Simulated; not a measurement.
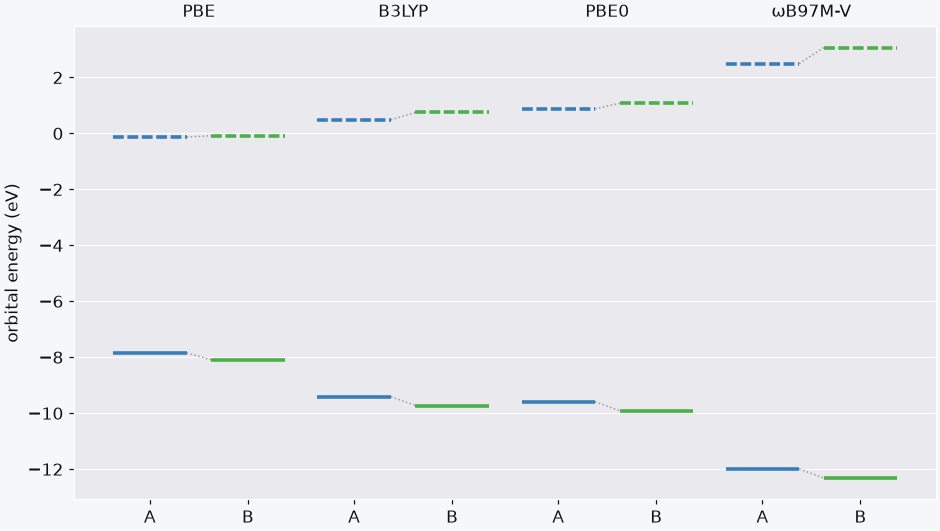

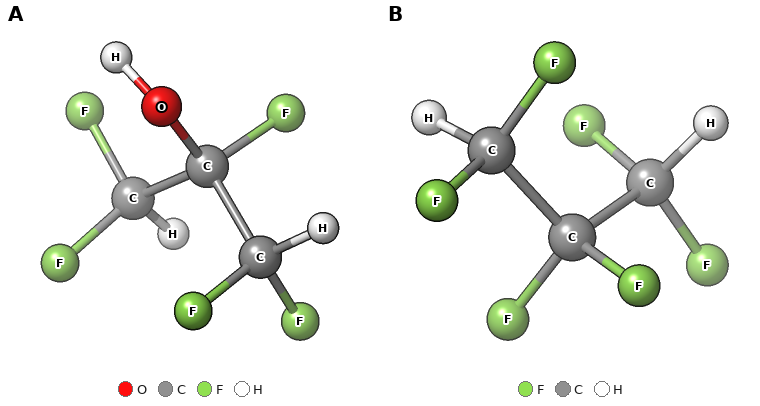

One change: A, C₃H₃F₅O (SMILES OC(F)(C(F)F)C(F)F), becomes B, C₃H₂F₆ (SMILES FC(F)C(F)(F)C(F)F). OH on C is replaced by F. HOMO (solid) and LUMO (dashed) computed in def2-TZVPP at PBE0-D4/def2-TZVP geometries, both minima by their frequencies, gas phase. Empty levels above zero depend strongly on the basis.

What does the change do to HOMO and LUMO?

Answer. PBE: the HOMO falls by 0.25 eV, the LUMO rises by 0.04 eV, and the separation goes from 7.72 to 8.01 eV. B3LYP: the HOMO falls by 0.31 eV, the LUMO rises by 0.26 eV, and the separation goes from 9.90 to 10.47 eV. PBE0: the HOMO falls by 0.32 eV, the LUMO rises by 0.20 eV, and the separation goes from 10.47 to 10.99 eV. ωB97M-V: the HOMO falls by 0.32 eV, the LUMO rises by 0.57 eV, and the separation goes from 14.49 to 15.38 eV.

Do the functionals agree on the effect?

Answer. They agree on the direction for both levels; the HOMO shift lies between −0.32 and −0.25 eV and the LUMO shift between 0.04 and 0.57 eV, while the separations themselves differ by up to 7.4 eV between functionals.

Known limits of this run: one conformer of each flexible molecule.
